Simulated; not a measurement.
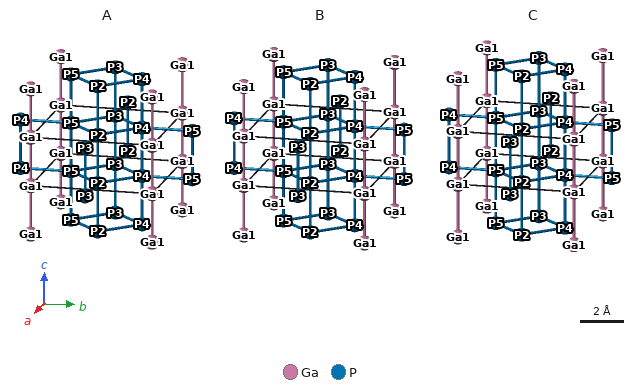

3 geometries from one relaxation of crystalline GaP4 (a generated structure, set up in P4/mmm) (coarse preliminary run), in shuffled order. Style: ball-and-stick. Shown: the cell of the calculation, slightly off an axis.

The calculation used DFT PBE, scalar-relativistic, plane waves, PAW. Settings: plane-wave cutoff 420 eV; k-point mesh 4 × 4 × 6; occupations gaussian; smearing width 0.1 eV; no spin polarisation; cell and atoms relaxed; force threshold 0.04 eV/Å; at most 70 steps.

Question: Put them in the order of the run, from the start to the converged end.

Answer: C, A, B. They are steps 0, 3, 7, at +0.198 eV per cell of the calculation, +45.9 meV per cell of the calculation relative to the last. The energy falls by 0.198 eV per cell of the calculation in 6 accepted moves (7 points after the start). Largest force component: 0.25 eV/Å at the start, 0.0098 eV/Å at the end. The pressure goes from 0.16 to −0.05 GPa. At 1 point the geometry stayed and the basis and grid were re-selected for the new cell (energy shift of 1.0 meV per cell of the calculation at most each time). The largest moves relative to the cell, 0.017 Å, are those of P2, P3, P4 and P5. P2 goes along −a. Ga stays in place. The drawn cell changes as follows: a = b 5.643 → 5.870 Å (+4.0 %), c 2.583 → 2.422 Å (−6.3 %); the volume changes by +1.4 %. Near-neighbour distances that change, for instance: P2–P2 2.583 → 2.422 Å, Ga1–Ga1 2.583 → 2.422 Å, P2–P3 2.276 → 2.402 Å, P2–P4 2.381 → 2.453 Å. The space group stays P4/mmm (No. 123). The run took 55 s on 1 thread of Intel(R) Xeon(R) Processor @ 2.50GHz (Skylake/Cascade Lake), on a shared host, peak memory 0.39 GiB.

Limits of the set-up: the k-point mesh may be coarse for a cell with partly filled bands.
